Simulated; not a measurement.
**Ba on Cu(100): change of the work function**

How does one ordered layer of Ba (hollow site) change the work function of Cu(100), and what dipole does each adsorbate carry?

Main program and level: unnamed code; plane-wave DFT, PBE, built-in PAW.

**1. Starting point**

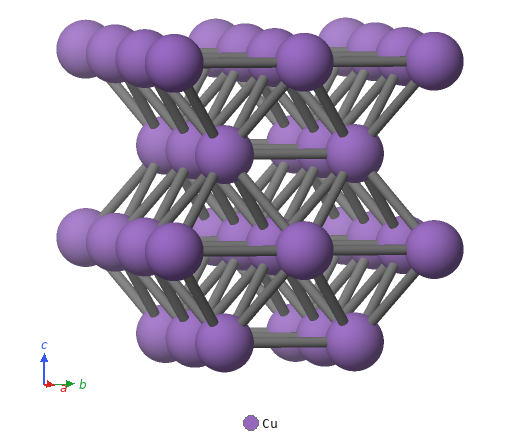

The starting structure, seen from the side, with the c axis up (copper purple). 3×2×1 cells are drawn. Some periodic images of atoms are drawn too.

The cell holds 4 atoms: 4 Cu. Cell: a = 2.553 Å, b = 2.553 Å, c = 23.415 Å, α = 90.0°, β = 90.0°, γ = 90.0°. Vacuum lies along c.

**2. The clean slab**

The bare slab comes first, as the zero from which every change is counted. The two lowest layers are held at bulk places and the upper ones relax. The dipole correction removes the false field that a one-sided slab makes across the periodic vacuum, so each face gets a flat vacuum level of its own.

Contents of input.yaml:

```yaml
crystal:
  lattice:
    - [2.5526554801, 0.0, 0.0]
    - [0.0, 2.5526554801, 0.0]
    - [0.0, 0.0, 23.415]
  atoms:
    - { symbol: Cu, position: [0.5, 0.5, 0.3843689942] }
    - { symbol: Cu, position: [0.0, 0.0, 0.4614563314] }
    - { symbol: Cu, position: [0.5, 0.5, 0.5385436686] }
    - { symbol: Cu, position: [0.0, 0.0, 0.6156310058] }
kpoints:
  mp_grid: { grid: [12, 12, 1] }
hamiltonian:
  xc: pbe
scf:
  occupations: { method: fermi_dirac, width: 0.1 }
  convergence: { dr2_threshold: 1.0e-08 }
efield:
  axis: 3
  dipole_correction: true
  ramp_position: 0.97
  ramp_width: 0.06
relax:
  f_tol: 0.02
  max_steps: 60
  constraints: [{ sites: [0, 1] }]
output:
  write_potential: true
  write_density: true
  volumetric_format: npy
```

Started as:

```
dft run input.yaml --threads 4 --pin off --max-ram 6144MiB --backend cpu --events-out ev --progress --plain --runs-dir out
```

Numbers of over 12 decimals in the logs are rounded to 6 here.

What it wrote:

```text
Engine: dft, aarch64-unknown-linux-gnu
Pseudopotentials: kind: paw
Pseudopotential: Cu, paw, valence charge 19, recommended cutoff 420 eV (normal), Cu.paw
Functional definition: PBE
  parameter kappa = 0.804
  parameter beta = 0.066725
  exchange = pbe_x(kappa = kappa, mu = beta*pi^2/3)
  correlation = pbe_c(beta = beta)
Crystal: 4 atoms, lattice volume = 152.573 Å³
Basis set: ecut = 420 eV, 3011 PW (Γ), exchange–correlation on 36×36×320 points (8 copies of the dense FFT grid, shifted against one another)
Bands: 46, of which v1, the nominal top of the filled ones, is band 38 counted from 1 (37 counted from 0)
Symmetry: 8 space group operations
k-points: 28 of 144
Non-local potential: Cu, projectors of the file, l = 0: 3, l = 1: 2, l = 2: 3, l = 3: 1
PAW form: soft (Blöchl's): semilocal exchange-correlation on the pseudo side does not see the compensation charge
PAW one-centre angular grid: Cu, 590 points (default); XC on 64 Gauss nodes
Initial density: superposition of atomic densities (neutral atoms: chi_scale 0, normalization atom), corrected by the library's trained network
Initial wavefunctions: pseudopotential atomic-orbital guess
Functional: x = pbe(κ = 0.804, μ = 0.219515), c = pbe(β = 0.066725)
SCF iter   1: F=—  HF=-26499.487320 eV  |F-HF|=—  |Δ(HF+E_count)|=         —  Δρ=1.44e-3  dr2=1.11e-2  ethr=1.77e-3  p=-0.000 e·Å  D=-7.17e-15 V/Å  ΔV_dip=0.00 eV  dr2_dipole=9.36e-9  V_vac-E_F(+/−)=4.49/4.49 eV  ⟨swp⟩=8.7  Hψ=5648  notcnv=0  defer=4
efield: sawtooth ramp at fractional position 0.9700 (set: `efield.ramp_position`, or a place that a band, a saddle search or an elastic batch's reference lends), width 0.0600; the density the first Hamiltonian is built on has a dipole p = -0.000 e·Å; the dipole correction subtracts the counter field D = -7.17e-15 V/Å, which shifts the + side's vacuum level by +0.00 eV against the − side's; the planar-averaged density in the ramp window peaks in size at 3.2e-5 e/Å³
preconditioner: auto → LDOS  [metal: Δε(μ)=0.060 eV  Ē_g=8.062 eV  σ=0.100 eV  W_gap=0.15  n_scr=18 (ndim 8)  ℏωp=19.9 eV  f_vac=0.639  D(μ)=1.29/eV (n_scr^D=8)  β→1.0]
SCF iter   2: F=—  HF=-26499.492238 eV  |F-HF|=—  |Δ(HF+E_count)|=   4.92e-3  Δρ=1.83e-3  dr2=4.23e-3  ethr=1.46e-5  p=-0.000 e·Å  D=-6.15e-6 V/Å  ΔV_dip=0.00 eV  dr2_dipole=9.00e-8  V_vac-E_F(+/−)=4.58/4.58 eV  ⟨swp⟩=2.9  Hψ=2867  notcnv=0  defer=39
SCF iter   3: F=—  HF=-26499.491942 eV  |F-HF|=—  |Δ(HF+E_count)|=   2.96e-4  Δρ=1.46e-3  dr2=1.64e-3  ethr=5.57e-6  p=-0.000 e·Å  D=-3.99e-5 V/Å  ΔV_dip=0.00 eV  dr2_dipole=2.09e-7  V_vac-E_F(+/−)=4.57/4.57 eV  ⟨swp⟩=2.5  Hψ=2210  notcnv=0  defer=39
SCF iter   4: F=—  HF=-26499.491516 eV  |F-HF|=—  |Δ(HF+E_count)|=   4.26e-4  Δρ=1.91e-4  dr2=1.24e-4  ethr=2.16e-6  p=0.000 e·Å  D=2.29e-5 V/Å  ΔV_dip=-0.00 eV  dr2_dipole=3.77e-9  V_vac-E_F(+/−)=4.57/4.57 eV  ⟨swp⟩=2.0  Hψ=1832  notcnv=0  defer=39
SCF iter   5: F=—  HF=-26499.491529 eV  |F-HF|=—  |Δ(HF+E_count)|=   1.21e-5  Δρ=1.10e-4  dr2=2.44e-5  ethr=1.63e-7  p=-0.000 e·Å  D=-1.13e-5 V/Å  ΔV_dip=0.00 eV  dr2_dipole=1.50e-9  V_vac-E_F(+/−)=4.58/4.58 eV  ⟨swp⟩=2.1  Hψ=1761  notcnv=0  defer=39
SCF iter   6: F=—  HF=-26499.491521 eV  |F-HF|=—  |Δ(HF+E_count)|=   7.22e-6  Δρ=1.05e-4  dr2=1.04e-5  ethr=3.21e-8  p=0.000 e·Å  D=2.18e-5 V/Å  ΔV_dip=-0.00 eV  dr2_dipole=1.21e-8  V_vac-E_F(+/−)=4.58/4.58 eV  ⟨swp⟩=2.0  Hψ=1843  notcnv=0  defer=39
SCF iter   7: F=—  HF=-26499.491516 eV  |F-HF|=—  |Δ(HF+E_count)|=   4.87e-6  Δρ=2.78e-5  dr2=8.10e-7  ethr=1.37e-8  p=0.000 e·Å  D=4.93e-6 V/Å  ΔV_dip=-0.00 eV  dr2_dipole=2.35e-11  V_vac-E_F(+/−)=4.58/4.58 eV  ⟨swp⟩=2.1  Hψ=1738  notcnv=0  defer=39
SCF iter   8: F=—  HF=-26499.491526 eV  |F-HF|=—  |Δ(HF+E_count)|=   9.89e-6  Δρ=2.02e-5  dr2=4.10e-7  ethr=1.07e-9  p=0.000 e·Å  D=3.52e-6 V/Å  ΔV_dip=-0.00 eV  dr2_dipole=2.39e-9  V_vac-E_F(+/−)=4.58/4.58 eV  ⟨swp⟩=2.0  Hψ=1851  notcnv=0  defer=39
SCF iter   9: F=—  HF=-26499.491526 eV  |F-HF|=—  |Δ(HF+E_count)|=   1.27e-7  Δρ=8.57e-6  dr2=8.09e-8  ethr=5.39e-10  p=0.000 e·Å  D=5.31e-7 V/Å  ΔV_dip=-0.00 eV  dr2_dipole=3.70e-10  V_vac-E_F(+/−)=4.58/4.58 eV  ⟨swp⟩=2.0  Hψ=1812  notcnv=0  defer=39
SCF iter  10: F=-26499.491526 eV  HF=-26499.491526 eV  |F-HF|=5.54e-8  |Δ(HF+E_count)|=   3.77e-8  Δρ=1.16e-6  dr2=1.63e-9  ethr=1.32e-11  p=0.000 e·Å  D=2.44e-7 V/Å  ΔV_dip=-0.00 eV  dr2_dipole=7.46e-12  V_vac-E_F(+/−)=4.58/4.58 eV  ⟨swp⟩=8.1  Hψ=9221  notcnv=0
SCF 1 converged in 10 iterations: F = -26499.491526 eV  dr2 = 1.63e-9
  greatest PAW one-centre occupation: 1.000 electrons in one spin orbital (limit 2), on the Cu atom at site 3 (counted from 0), in its partial waves of l = 0
relax step   1: F+E_penalty+E_count = -26499.49152650 eV  Δ(F+E_penalty+E_count) = +0.000e0 eV  max|allowed force component| = 2.181e-1 eV/Å  Δτ_max = 0.0000 Å  (10 SCF iters, accepted)
Initial density: handed on by an earlier stage of this run
Initial wavefunctions: those handed on with the density
iter 1 solved again at ethr=4.94e-7 eV; its pass at ethr=3.10e-3 eV (dr2=3.76e-4 eV) is discarded
SCF iter   1: F=—  HF=-26499.493638 eV  |F-HF|=—  |Δ(HF+E_count)|=         —  Δρ=7.18e-4  dr2=3.81e-4  ethr=4.94e-7  p=0.000 e·Å  D=6.52e-7 V/Å  ΔV_dip=-0.00 eV  dr2_dipole=5.33e-7  V_vac-E_F(+/−)=4.58/4.58 eV  ⟨swp⟩=2.8  Hψ=4247  notcnv=0  defer=52
efield: sawtooth ramp at fractional position 0.9700 (set: `efield.ramp_position`, or a place that a band, a saddle search or an elastic batch's reference lends), width 0.0600; the density the first Hamiltonian is built on has a dipole p = 0.000 e·Å; the dipole correction subtracts the counter field D = 6.52e-7 V/Å, which shifts the + side's vacuum level by -0.00 eV against the − side's; the planar-averaged density in the ramp window peaks in size at 2.3e-5 e/Å³
preconditioner: auto → LDOS  [metal: Δε(μ)=0.090 eV  Ē_g=8.129 eV  σ=0.100 eV  W_gap=0.22  n_scr=18 (ndim 8)  ℏωp=19.9 eV  f_vac=0.638  D(μ)=1.28/eV (n_scr^D=8)  β→1.0]
SCF iter   2: F=—  HF=-26499.493457 eV  |F-HF|=—  |Δ(HF+E_count)|=   1.81e-4  Δρ=1.93e-4  dr2=8.92e-5  ethr=4.94e-7  p=0.000 e·Å  D=2.69e-4 V/Å  ΔV_dip=-0.01 eV  dr2_dipole=1.27e-5  V_vac-E_F(+/−)=4.58/4.58 eV  ⟨swp⟩=2.1  Hψ=2198  notcnv=0  defer=52
SCF iter   3: F=—  HF=-26499.493455 eV  |F-HF|=—  |Δ(HF+E_count)|=   2.54e-6  Δρ=1.84e-4  dr2=3.53e-5  ethr=1.17e-7  p=0.000 e·Å  D=1.03e-4 V/Å  ΔV_dip=-0.00 eV  dr2_dipole=5.88e-7  V_vac-E_F(+/−)=4.58/4.58 eV  ⟨swp⟩=2.0  Hψ=1859  notcnv=0  defer=52
SCF iter   4: F=—  HF=-26499.493464 eV  |F-HF|=—  |Δ(HF+E_count)|=   9.09e-6  Δρ=9.12e-5  dr2=8.65e-6  ethr=4.64e-8  p=0.000 e·Å  D=1.63e-4 V/Å  ΔV_dip=-0.00 eV  dr2_dipole=1.04e-7  V_vac-E_F(+/−)=4.58/4.58 eV  ⟨swp⟩=2.0  Hψ=1849  notcnv=0  defer=52
SCF iter   5: F=—  HF=-26499.493458 eV  |F-HF|=—  |Δ(HF+E_count)|=   5.47e-6  Δρ=2.20e-5  dr2=5.03e-7  ethr=1.14e-8  p=0.000 e·Å  D=1.56e-4 V/Å  ΔV_dip=-0.00 eV  dr2_dipole=1.16e-8  V_vac-E_F(+/−)=4.58/4.58 eV  ⟨swp⟩=2.0  Hψ=1786  notcnv=0  defer=52
SCF iter   6: F=—  HF=-26499.493458 eV  |F-HF|=—  |Δ(HF+E_count)|=   2.31e-7  Δρ=1.23e-5  dr2=1.50e-7  ethr=6.61e-10  p=0.000 e·Å  D=1.63e-4 V/Å  ΔV_dip=-0.00 eV  dr2_dipole=2.72e-9  V_vac-E_F(+/−)=4.58/4.58 eV  ⟨swp⟩=2.0  Hψ=1850  notcnv=0  defer=52
SCF iter   7: F=-26499.493458 eV  HF=-26499.493458 eV  |F-HF|=7.54e-9  |Δ(HF+E_count)|=   8.22e-8  Δρ=2.24e-6  dr2=5.35e-9  ethr=1.32e-11  p=0.000 e·Å  D=1.65e-4 V/Å  ΔV_dip=-0.00 eV  dr2_dipole=5.96e-12  V_vac-E_F(+/−)=4.58/4.58 eV  ⟨swp⟩=8.1  Hψ=9419  notcnv=0
SCF 2 converged in 7 iterations: F = -26499.493458 eV  dr2 = 5.35e-9
  greatest PAW one-centre occupation: 1.000 electrons in one spin orbital (limit 2), on the Cu atom at site 0 (counted from 0), in its partial waves of l = 0
relax step   2: F+E_penalty+E_count = -26499.49345845 eV  Δ(F+E_penalty+E_count) = -1.932e-3 eV  max|allowed force component| = 1.395e-1 eV/Å  Δτ_max = 0.0117 Å  (7 SCF iters, accepted)
SCF iter   1: F=—  HF=-26499.495286 eV  |F-HF|=—  |Δ(HF+E_count)|=         —  Δρ=1.19e-3  dr2=9.92e-4  ethr=1.36e-5  p=0.000 e·Å  D=1.65e-4 V/Å  ΔV_dip=-0.00 eV  dr2_dipole=3.18e-9  V_vac-E_F(+/−)=4.58/4.58 eV  ⟨swp⟩=3.2  Hψ=3121  notcnv=0  defer=52
efield: sawtooth ramp at fractional position 0.9700 (set: `efield.ramp_position`, or a place that a band, a saddle search or an elastic batch's reference lends), width 0.0600; the density the first Hamiltonian is built on has a dipole p = 0.000 e·Å; the dipole correction subtracts the counter field D = 1.65e-4 V/Å, which shifts the + side's vacuum level by -0.00 eV against the − side's; the planar-averaged density in the ramp window peaks in size at 2.2e-5 e/Å³
preconditioner: auto → LDOS  [metal: Δε(μ)=0.088 eV  Ē_g=8.129 eV  σ=0.100 eV  W_gap=0.21  n_scr=18 (ndim 8)  ℏωp=19.9 eV  f_vac=0.638  D(μ)=1.29/eV (n_scr^D=8)  β→1.0]
SCF iter   2: F=—  HF=-26499.494837 eV  |F-HF|=—  |Δ(HF+E_count)|=   4.49e-4  Δρ=3.85e-4  dr2=2.55e-4  ethr=1.31e-6  p=0.000 e·Å  D=5.86e-4 V/Å  ΔV_dip=-0.01 eV  dr2_dipole=3.47e-5  V_vac-E_F(+/−)=4.57/4.58 eV  ⟨swp⟩=2.0  Hψ=2546  notcnv=0  defer=52
SCF iter   3: F=—  HF=-26499.494808 eV  |F-HF|=—  |Δ(HF+E_count)|=   2.90e-5  Δρ=4.05e-4  dr2=1.71e-4  ethr=3.36e-7  p=0.000 e·Å  D=4.58e-4 V/Å  ΔV_dip=-0.01 eV  dr2_dipole=3.20e-6  V_vac-E_F(+/−)=4.57/4.58 eV  ⟨swp⟩=2.2  Hψ=2080  notcnv=0  defer=52
SCF iter   4: F=—  HF=-26499.494790 eV  |F-HF|=—  |Δ(HF+E_count)|=   1.79e-5  Δρ=6.85e-5  dr2=6.36e-6  ethr=2.25e-7  p=0.000 e·Å  D=4.56e-4 V/Å  ΔV_dip=-0.01 eV  dr2_dipole=2.50e-7  V_vac-E_F(+/−)=4.57/4.58 eV  ⟨swp⟩=2.0  Hψ=1803  notcnv=0  defer=52
SCF iter   5: F=—  HF=-26499.494796 eV  |F-HF|=—  |Δ(HF+E_count)|=   5.89e-6  Δρ=2.59e-5  dr2=9.68e-7  ethr=8.37e-9  p=0.000 e·Å  D=4.76e-4 V/Å  ΔV_dip=-0.01 eV  dr2_dipole=9.09e-8  V_vac-E_F(+/−)=4.57/4.58 eV  ⟨swp⟩=2.9  Hψ=1991  notcnv=0  defer=52
SCF iter   6: F=—  HF=-26499.494796 eV  |F-HF|=—  |Δ(HF+E_count)|=   1.95e-7  Δρ=7.50e-6  dr2=6.43e-8  ethr=1.27e-9  p=0.000 e·Å  D=4.75e-4 V/Å  ΔV_dip=-0.01 eV  dr2_dipole=4.68e-9  V_vac-E_F(+/−)=4.57/4.58 eV  ⟨swp⟩=2.0  Hψ=1717  notcnv=0  defer=52
SCF iter   7: F=—  HF=-26499.494796 eV  |F-HF|=—  |Δ(HF+E_count)|=   2.24e-7  Δρ=3.82e-6  dr2=1.47e-8  ethr=1.32e-11  p=0.000 e·Å  D=4.89e-4 V/Å  ΔV_dip=-0.01 eV  dr2_dipole=1.12e-10  V_vac-E_F(+/−)=4.57/4.58 eV  ⟨swp⟩=9.8  Hψ=9000  notcnv=0
SCF iter   8: F=—  HF=-26499.494796 eV  |F-HF|=—  |Δ(HF+E_count)|=   7.58e-8  Δρ=3.61e-6  dr2=1.52e-8  ethr=1.32e-11  p=0.000 e·Å  D=4.94e-4 V/Å  ΔV_dip=-0.01 eV  dr2_dipole=3.73e-10  V_vac-E_F(+/−)=4.57/4.58 eV  ⟨swp⟩=9.1  Hψ=8387  notcnv=0
SCF iter   9: F=-26499.494796 eV  HF=-26499.494796 eV  |F-HF|=1.35e-9  |Δ(HF+E_count)|=   1.27e-8  Δρ=1.23e-6  dr2=2.58e-9  ethr=1.32e-11  p=0.000 e·Å  D=4.96e-4 V/Å  ΔV_dip=-0.01 eV  dr2_dipole=1.02e-10  V_vac-E_F(+/−)=4.57/4.58 eV  ⟨swp⟩=6.8  Hψ=8438  notcnv=0
SCF 3 converged in 9 iterations: F = -26499.494796 eV  dr2 = 2.58e-9
relax step   3: F+E_penalty+E_count = -26499.49479638 eV  Δ(F+E_penalty+E_count) = -1.338e-3 eV  max|allowed force component| = 2.096e-3 eV/Å  Δτ_max = 0.0196 Å  (9 SCF iters, accepted)
NSCF: frozen V_eff on 28 k-points
the band table was solved once a step of the walk had ended and its energy, with any forces and stress, was formed, with the checks that follow a solve (6802 applications of the Hamiltonian). They found nothing against the state; the energy, forces and stress were not computed again (output.eigenvalues in the input reference)
WARN: The output density's exchange-correlation potential varies sharply where the density is thin. Do not read a vacuum level from v_tot or v_xc, or from such a field of the output density. On a cell that repeats whose density bears no net charge and no dipole along the vacuum's axis use v_es (v_loc + v_h of the components); under efield.dipole_correction with no amplitude use v_es + v_field, which holds any externa [...]
SCF converged after 9 iterations
Free energy (F): -26499.494796 eV
Harris-Foulkes:  -26499.494796 eV  (|F-HF|=1.35e-9)
Internal energy: -26499.450325 eV  (E = F + TS)
E sigma→0 (E₀):  -26499.472561 eV
Entropy (-TS):   -0.044472 eV (-11.118 meV/atom)
Fermi energy:    2.077824 eV
Dipole field:    D = 0.000480 V/Å  (p = 0.000405 e·Å, saw-weighted, corrected)
Work function:   Φ+ = 4.5707 eV   Φ− = 4.5819 eV
Levels:          The Fermi level and band energies are counted from a zero that moves with the ramp; work functions are not
--- Per-component energies (eV) ---
  E_band       = -2536.166477
  E_kinetic    = 1198.309528
  E_local      = -168854.315694  (includes V_loc(G=0)·N_el)
  E_nonlocal   = 1567.140430
  E_hartree    = 82915.850215
  E_xc         = -355.051919
  E_vxc        = -457.887175  (∫ρ·V_xc dr)
  E_paw        = -6658.907342  (= ΣΔE_a)
  E_vpaw       = -1821.114883  (= ΣTr[D̂ρ^β])
  E_aug_tail   = 0.001125  (compensation charges beyond the density's cutoff)
  E_efield     = 0.000000  (sawtooth field / dipole correction)
  E_vefield    = -0.000313  (∫n·V_field dr)
  E_ewald      = 63687.523332
  E_smearing   = -0.044472  (= −TS)
  E_closure    = -0.000000  (closes the sum)
  Σ components = -26499.494796   (vs F -26499.494796, Δ=0.00e0)
--- Forces (eV/Å), atoms counted from 1 ---
  atom   1  Cu    -0.00000000     0.00000000     0.10441416
  atom   2  Cu    -0.00000000     0.00000000    -0.10661276
  atom   3  Cu     0.00000000     0.00000000     0.00010983
  atom   4  Cu    -0.00000000     0.00000000     0.00209595
  max |Σ_I F_I| component: 7.18e-6 eV/Å
--- Band table (eV; the first three rows and the last of 28) ---
  k-point 0: bands = [... 34 lower, 0.3997, 0.6183, 0.6474, 0.6474, 0.6479, 1.6164, 3.1949, 6.4525, ... 4 higher]
  k-point 1: bands = [... 34 lower, 0.4671, 0.5052, 0.5494, 0.6055, 0.6780, 1.9009, 3.5303, 6.6065, ... 4 higher]
  k-point 2: bands = [... 34 lower, 0.4625, 0.4862, 0.5546, 0.6159, 0.6727, 2.5350, 4.3478, 7.0666, ... 4 higher]
  k-point 27: bands = [... 34 lower, 1.0039, 1.0231, 4.5597, 4.5597, 6.7457, 6.7457, 9.5125, 9.5174, ... 4 higher]
--- Relaxed structure (3 steps of the walk, 3 accepted, 0 SCFs on fresh bases) ---
  F+E_penalty+E_count = -26499.49479638 eV   max|allowed force component| = 2.096e-3 eV/Å
  atoms:
    - { symbol: Cu, position: [0.5, 0.5, 0.384369] }
    - { symbol: Cu, position: [0.0, 0.0, 0.461456] }
    - { symbol: Cu, position: [0.5, 0.5, 0.539882] }
    - { symbol: Cu, position: [0, 0.0, 0.615758] }
```

The job ended after 15 s (4 threads of Arm Neoverse V2, shared host; peak memory 0.49 GiB; 58 s of CPU time).

Step by step:

```csv
step,energy less that of the first step (eV),largest force component (eV/Å)
1,0.0000,0.2181
2,-0.0019,0.1395
3,-0.0033,0.0021
```

Forces are held to the 8 operations that the run works with; a distortion that breaks them can't arise in this run.

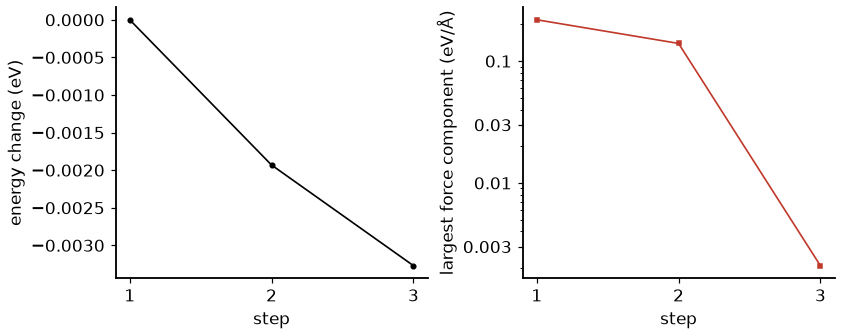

Energy and largest force along the relaxation.

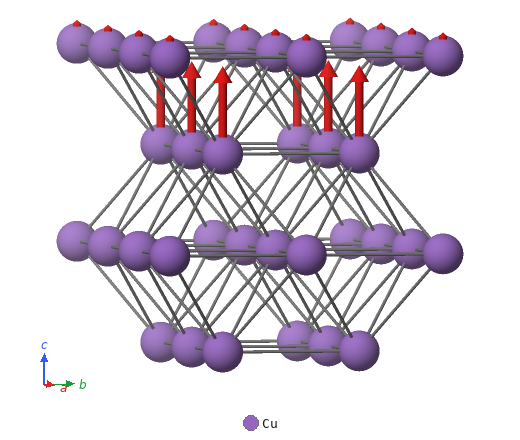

Displacements in the relaxation, exaggerated; the longest in the cell stands for 0.03 Å. 3×2×1 cells are drawn. Some periodic images of atoms are drawn too.

The atoms that moved most (Å):

```csv
atom,dx,dy,dz,length
Cu3,0.000,0.000,0.031,0.031
```

Final coordinates:

```xyz
4
Lattice="2.5527 0.0000 0.0000 0.0000 2.5527 0.0000 0.0000 0.0000 23.4150" Properties=species:S:1:pos:R:3
Cu    1.2763    1.2763    9.0000
Cu    0.0000    0.0000   10.8050
Cu    1.2763    1.2763   12.6413
Cu    0.0000    0.0000   14.4180
```

Numbers from this step:

```
energy at zero smearing   : -26499.4726 eV
work function, upper face : 4.571 eV
dipole along the normal   : 4.05e-4 e·Å
```

Running mean over 1.805 Å of the planar mean; the ramp of the sawtooth is left out. Electron's electrostatic potential energy less the Fermi level against z:

```csv
z (Å),electron's electrostatic potential energy less the Fermi level (eV)
3,4.58
4,4.58
5,4.58
6,4.54
7,4.10
8,-1.44
9,-8.30
10,-8.72
11,-8.72
12,-8.55
13,-8.94
14,-8.80
15,-5.53
16,3.08
17,4.46
18,4.56
19,4.57
20,4.57
```

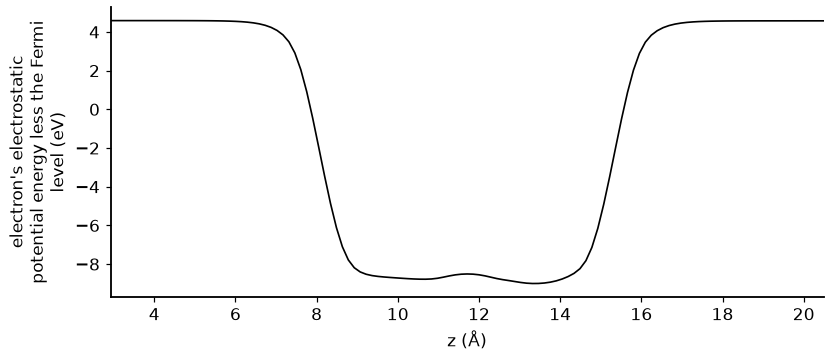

Electron's electrostatic potential energy less the Fermi level against z.

The relaxation took 3 steps and lowered the energy by 0.0033 eV; the largest force on the free atoms ends at 0.0021 eV/Å.

The work function of the upper face is 4.57 eV.

(Part 1 of 2 ends here.)

[Logs are printed without paths, hosts, clocks, repeated set-up lines and the standing remarks that a program may print on its own settings, such as how far it seeks lower states.]

[Hosts, paths, dates, database ids (printed as entryN), source tags and the programs' standing remarks are cut or masked in the printed files.]

[Maps of the electrostatic potential energy from the program leave out the sawtooth potential of an applied field or a dipole correction, so their vacuum need not be flat; planar profiles and work functions include it.]
